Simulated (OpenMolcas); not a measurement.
# CH3F2Si (SMILES C[Si](F)F): a chain of runs, part 2 of 4

OpenMolcas 26.06. Earlier steps stand in the parts before.

**4. The energy along one coordinate at CASPT2(3,3)/ANO-RCC-VDZP (DKH2, RICD fitting, ipea shift 0.25 Eh, pt2 variant SS) (run 3)**

Contents of step3.inp:

```
>>> EXPORT MOLCAS_PRINT=2
>>> COPY $CurrDir/step2.RasOrb $Project.RasOrb
>>> ForEach K in (1, 2, 3, 4, 5, 6, 7, 8, 9)

&GATEWAY
  Coord=$CurrDir/point$K.xyz
  Basis=ANO-RCC-VDZP
  Group=NoSym
  RICD

&SEWARD

&RASSCF
  FileOrb=$Project.RasOrb
  Spin=2
  Nactel=3 0 0
  Inactive=19
  Ras2=3
  OrbListing=Nothing

&CASPT2
  Imaginary=0.2
  Frozen=8
>>> EndDo
```

Launch:

```
$ export MOLCAS_MEM=1860
$ pymolcas step3.inp > step3.log
```

Log:

```text
--- Start Module: gateway ---

                                              &GATEWAY

                       available to each process: 1.9 GB of memory, 1 thread

++    Symmetry information:
      ---------------------

                    Character Table for C1

                             E
                    a        1  x, y, xy, Rz, z, xz, Ry, yz, Rx, I
--

++    Basis set information:
      ----------------------

      Basis set label: C.ANO-RCC...3S2P1D.

      Electronic valence basis set:
      ------------------
      Associated Effective Charge   6.000000 au
      Associated Actual Charge      6.000000 au
      Nuclear Model: Point charge

      Shell  nPrim  nBasis  Cartesian Spherical Contaminant
         s      14       3        X
         p       9       2        X
         d       4       1                 X

      Basis set label: SI.ANO-RCC...4S3P1D.

      Electronic valence basis set:
      ------------------
      Associated Effective Charge  14.000000 au
      Associated Actual Charge     14.000000 au
      Nuclear Model: Point charge

      Shell  nPrim  nBasis  Cartesian Spherical Contaminant
         s      17       4        X
         p      12       3        X
         d       5       1                 X

      Basis set label: F.ANO-RCC...3S2P1D.

      Electronic valence basis set:
      ------------------
      Associated Effective Charge   9.000000 au
      Associated Actual Charge      9.000000 au
      Nuclear Model: Point charge

      Shell  nPrim  nBasis  Cartesian Spherical Contaminant
         s      14       3        X
         p       9       2        X
         d       4       1                 X

      Basis set label: H.ANO-RCC...2S1P.

      Electronic valence basis set:
      ------------------
      Associated Effective Charge   1.000000 au
      Associated Actual Charge      1.000000 au
      Nuclear Model: Point charge

      Shell  nPrim  nBasis  Cartesian Spherical Contaminant
         s       8       2        X
         p       4       1        X
--

++    Molecular structure info:
      -------------------------

                    ************************************************
                    **** Cartesian Coordinates / bohr, angstrom ****
                    ************************************************

     Center  Label                x              y              z                     x              y              z
        1      C1              -0.568227       1.408745      -0.609480             -0.300693       0.745476      -0.322523
        2      SI2              1.433559      -1.462504      -0.283502              0.758607      -0.773924      -0.150023
        3      F3               1.985926      -1.929645       2.648030              1.050907      -1.021124       1.401277
        4      F4              -0.146252      -3.855654      -1.229310             -0.077393      -2.040324      -0.650523
        5      H5              -1.018940       1.689037      -2.387669             -0.539200       0.893800      -1.263500
        6      H6               0.427469       3.069248       0.099734              0.226207       1.624176       0.052777
        7      H7              -2.298461       1.139082       0.490718             -1.216293       0.602776       0.259677

                    ***************************************
                    *    InterNuclear Distances / bohr    *
                    ***************************************

               1 C1            2 SI2           3 F3            4 F4            5 H5            6 H6
    1 C1       0.000000
    2 SI2      3.515322        0.000000
    3 F3       5.317887        3.019472        0.000000
    4 F4       5.317532        3.019523        4.825915        0.000000
    5 H5       1.855710        4.513811        6.890743        5.731228        0.000000
    6 H6       2.061957        4.657882        5.823360        7.074586        3.191278        0.000000
    7 H7       2.068058        4.614720        5.694475        5.704199        3.197614        3.362901

               7 H7
    7 H7       0.000000

                    *******************************************
                    *    InterNuclear Distances / angstrom    *
                    *******************************************

               1 C1            2 SI2           3 F3            4 F4            5 H5            6 H6
    1 C1       0.000000
    2 SI2      1.860228        0.000000
    3 F3       2.814105        1.597836        0.000000
    4 F4       2.813917        1.597863        2.553764        0.000000
    5 H5       0.982000        2.388606        3.646424        3.032835        0.000000
    6 H6       1.091140        2.464845        3.081590        3.743710        1.688752        0.000000
    7 H7       1.094369        2.442005        3.013386        3.018532        1.692105        1.779571

               7 H7
    7 H7       0.000000

                    **************************************
                    *    Valence Bond Angles / degree    *
                    **************************************
                          Atom centers                 Phi
                      5 H5       1 C1       6 H6       108.98
                      5 H5       1 C1       7 H7       109.04
                      6 H6       1 C1       7 H7       109.03
--

            Nuclear Potential Energy            172.40809956 au

--- Stop Module: gateway /rc=_RC_ALL_IS_WELL_ ---

--- Start Module: seward ---

                                              &SEWARD

                       available to each process: 1.9 GB of memory, 1 thread

[... 133 lines left out ...]
      Convergence after 12 iterations
[... 12 lines left out ...]
      conf/sym  111     Coeff  Weight
[... 14 lines left out ...]
      RASSCF energy for state  1                   -528.41392275
[... 42 lines left out ...]
      Dipole Moment (debye):
[... 124 lines left out ...]
      Imaginary shift                            0.20
[... 51 lines left out ...]
      Total energy:            -529.0143158001
[... 289 lines left out ...]
                                         RASSCF iterations: Energy and convergence statistics
[... 21 lines left out ...]
      energy=    -528.425078
[... 11 lines left out ...]
++    Final optimization conditions:
[... 17 lines left out ...]
      Von Neumann Entropy (Root   1) =  0.57000
[... 111 lines left out ...]
 ###    WARNING: User changed nr of frozen orbitals.                         ###
[... 88 lines left out ...]
      Reference energy:        -528.4250778178
[... 226 lines left out ...]
      Nuclear repulsion energy =  171.46259392
[... 88 lines left out ...]
      printout of CI-coefficients larger than  0.05 for root  1
[... 9 lines left out ...]
      *                                                    Final results                                                     *
[... 19 lines left out ...]
::    RASSCF root number  1 Total energy:   -528.42080257
[... 100 lines left out ...]
      Spin density orbitals for root   1 are written to the SPDORB.1 file
[... 98 lines left out ...]
  FINAL CASPT2 RESULT:
[... 26 lines left out ...]
::    CASPT2 Root  1     Total energy:   -529.01945603
[... 287 lines left out ...]
      Note: transformation to natural orbitals
[... 8 lines left out ...]
      Natural orbitals and occupation numbers for root  1
[... 20 lines left out ...]
      Final state energy(ies):
[... 102 lines left out ...]
      Natural orbitals for root   1 are written to the RASORB.1 file
[... 72 lines left out ...]
 Compute H0 matrices for state    1
[... 34 lines left out ...]
      Reference weight:           0.85570
[... 298 lines left out ...]
      Convergence after 12 iterations
[... 12 lines left out ...]
      conf/sym  111     Coeff  Weight
[... 14 lines left out ...]
      RASSCF energy for state  1                   -528.36656165
[... 42 lines left out ...]
      Dipole Moment (debye):
[... 124 lines left out ...]
      Imaginary shift                            0.20
[... 49 lines left out ...]
      Total energy:            -528.9614715446
[... 287 lines left out ...]
                                         RASSCF iterations: Energy and convergence statistics
[... 21 lines left out ...]
      energy=    -528.327385
[... 11 lines left out ...]
++    Final optimization conditions:
[... 17 lines left out ...]
      Von Neumann Entropy (Root   1) =  0.88146
[... 111 lines left out ...]
 ###    WARNING: User changed nr of frozen orbitals.                         ###
[... 87 lines left out ...]
      Reference energy:        -528.3273853635
[... 224 lines left out ...]
      Nuclear repulsion energy =  168.94535631
[... 88 lines left out ...]
      printout of CI-coefficients larger than  0.05 for root  1
[... 9 lines left out ...]
      *                                                    Final results                                                     *
[... 19 lines left out ...]
::    RASSCF root number  1 Total energy:   -528.29402142
[... 100 lines left out ...]
      Spin density orbitals for root   1 are written to the SPDORB.1 file
[... 96 lines left out ...]
  FINAL CASPT2 RESULT:
[... 26 lines left out ...]
::    CASPT2 Root  1     Total energy:   -528.88334722
[... 285 lines left out ...]
      Note: transformation to natural orbitals
[... 10 lines left out ...]
      Natural orbitals and occupation numbers for root  1
[... 20 lines left out ...]
      Final state energy(ies):
[... 102 lines left out ...]
      Natural orbitals for root   1 are written to the RASORB.1 file
[... 72 lines left out ...]
 Compute H0 matrices for state    1
[... 32 lines left out ...]
      Reference weight:           0.85665
[... 296 lines left out ...]
      Convergence after  9 iterations
[... 12 lines left out ...]
      conf/sym  111     Coeff  Weight
[... 16 lines left out ...]
      RASSCF energy for state  1                   -528.26231371
[... 42 lines left out ...]
      Dipole Moment (debye):
[... 29 lines left out ...]
++    LoProp analysis:
      ----------------

++    Static properties:
      ------------------

      LoProp Charges per center

                   C1       SI2      F3       F4       H5       H6       H7
      Nuclear      6.0000  14.0000   9.0000   9.0000   1.0000   1.0000   1.0000
      Electronic  -6.4447 -12.7218  -9.5405  -9.5414  -1.0008  -0.8740  -0.8768

      Total       -0.4447   1.2782  -0.5405  -0.5414  -0.0008   0.1260   0.1232
--

      Natural Bond Order analysis for root number:  1

++    Natural Bond Order analysis
      ---------------------------
      Based on LoProp computed density
      -------------------------------------------------------------------------------------
      Atom A       Atom B       Bond Order
      -------------------------------------------------------------------------------------
      NBO located      0.997 non-bonded electrons on atom C1
      NBO located      0.992 non-bonded electrons on atom SI2
      NBO located      1.000 non-bonded electrons on atom SI2
      NBO located      1.000 non-bonded electrons on atom SI2
      NBO located      0.999 non-bonded electrons on atom SI2
      NBO located      0.998 non-bonded electrons on atom SI2
      NBO located      1.000 non-bonded electrons on atom F3
      NBO located      0.998 non-bonded electrons on atom F3
      NBO located      0.990 non-bonded electrons on atom F3
      NBO located      1.000 non-bonded electrons on atom F4
      NBO located      1.009 non-bonded electrons on atom F4
      The remaining   11.033 electrons are to be considered as diffuse
--

--

      Average orbitals are written to the RASORB file
      Natural orbitals for root   1 are written to the RASORB.1 file
      Spin density orbitals for root   1 are written to the SPDORB.1 file

--- Stop Module: rasscf /rc=_RC_ALL_IS_WELL_ ---
--- Module rasscf spent 1 second ---

--- Start Module: caspt2 ---

                                              &CASPT2

                       available to each process: 1.9 GB of memory, 1 thread

 ###############################################################################
 ###    WARNING: User changed nr of frozen orbitals.                         ###
 ###############################################################################

++    Wave function specifications:
      -----------------------------

      Number of closed shell electrons          22
      Number of electrons in active shells       3
      Max number of holes in RAS1 space          0
      Max number of electrons in RAS3 space      0
      Number of inactive orbitals               11
      Number of active orbitals                  3
      Number of secondary orbitals              53
      Spin quantum number                      0.5
      State symmetry                             1
      Number of CSFs                             8
      Number of CASSCF root(s) available         1
      CASPT2 state passed to geometry opt.       1
      A file JOBMIX will be created
      This is a CASSCF or RASSCF reference function
--

++    Orbital specifications:
      -----------------------

      Symmetry species                           1
                                                 a
      Frozen orbitals                            8
      Inactive orbitals                         11
      Active orbitals                            3
      Secondary orbitals                        53
      Deleted orbitals                           0
      Number of basis functions                 75
--

++    CASPT2 specifications:
      ----------------------

      Type of calculation                        SS-CASPT2
      Fock operator                              state-specific
      IPEA shift                                 0.25
      Real shift                                 0.00
      Imaginary shift                            0.20
      The input orbitals will be transformed to quasi-canonical
--

--------------------------------------------------------------------------------
 Estimated memory requirements:
  POLY3 :                   250248
  RHS:                      456848
  SIGMA :                   438892
  PRPCTL:                        0
 Available workspace:    232486572

++ CASPT2 computation for group   1

********************************************************************************
 Multi-State initialization phase begins for group   1
--------------------------------------------------------------------------------
********************************************************************************
 Compute H0 matrices for state    1
--------------------------------------------------------------------------------
--------------------------------------------------------------------------------
 H0 matrices have been computed.

********************************************************************************
  CASPT2 EQUATION SOLUTION
--------------------------------------------------------------------------------

  Total nr of CASPT2 parameters:
   Before reduction:      307675
   After  reduction:      300866

 Variance of |WF0>:       2.5480828407

 The contributions to the second order correlation energy in atomic units.
-----------------------------------------------------------------------------------------------------------------------------
  IT.      VJTU        VJTI        ATVX        AIVX        VJAI        BVAT        BJAT        BJAI        TOTAL       RNORM
-----------------------------------------------------------------------------------------------------------------------------
   1    -0.000058   -0.000094   -0.000076   -0.008468   -0.020671   -0.001273   -0.049063   -0.501981   -0.581684    0.001235
   2    -0.000059   -0.000095   -0.000077   -0.008510   -0.020683   -0.001277   -0.049094   -0.501995   -0.581789    0.000123
   3    -0.000059   -0.000095   -0.000077   -0.008510   -0.020681   -0.001277   -0.049093   -0.501992   -0.581784    0.000014
   4    -0.000059   -0.000095   -0.000077   -0.008510   -0.020681   -0.001277   -0.049093   -0.501992   -0.581783    0.000001
-----------------------------------------------------------------------------------------------------------------------------

  FINAL CASPT2 RESULT:

      Reference energy:        -528.2623137072
      E2 (Non-variational):      -0.5817832005
      Shift correction:          -0.0023304375
      E2 (Variational):          -0.5841136380
      Total energy:            -528.8464273452
      Residual norm:              0.0000001855
      Reference weight:           0.85780

      Contributions to the CASPT2 correlation energy
      Active & Virtual Only:         -0.0013532960
      One Inactive Excited:          -0.0576618417
      Two Inactive Excited:          -0.5227680629

++ Denominators, etc.
--------------------------------------------------------------------------------------------------------------
 Report on small energy denominators, large coefficients, and large energy contributions.
CASE  SYMM ACTIVE-MIX  NON-ACTIVE INDICES          DENOMINATOR     RHS VALUE       COEFFICIENT     CONTRIBUTION
--

   (Skipping property calculation,
    use PROP keyword to activate)
--

  Total CASPT2 energies:
::    CASPT2 Root  1     Total energy:   -528.84642735

  A NEW JOBIPH FILE NAMED 'JOBMIX' IS PREPARED.
********************************************************************************
--- Stop Module: caspt2 /rc=_RC_ALL_IS_WELL_ ---

>>> END FOREACH

.##################.
.# Happy landing! #.
.##################.

    Timing: Wall=50.84 User=46.52 System=4.20
```

It took 51 s on 1 thread of Intel Xeon Platinum 8375C at 2.90GHz (Ice Lake), shared host; peak memory 0.086 GiB.

The scan, from its lowest point:

```tsv
H5–C1 (Å)	energy (kJ/mol)
0.982	27.2
1.091	0.0
1.200	13.7
1.364	70.4
1.582	165.9
1.855	275.9
2.182	371.0
2.619	438.4
3.273	468.0
```

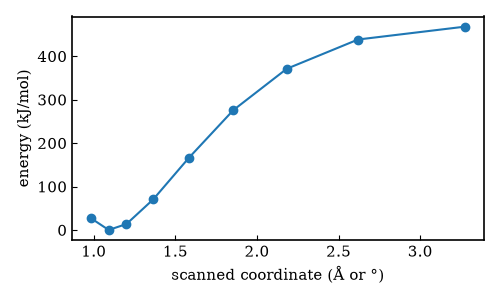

Energy along the scan.

[end of part 2 of 4]
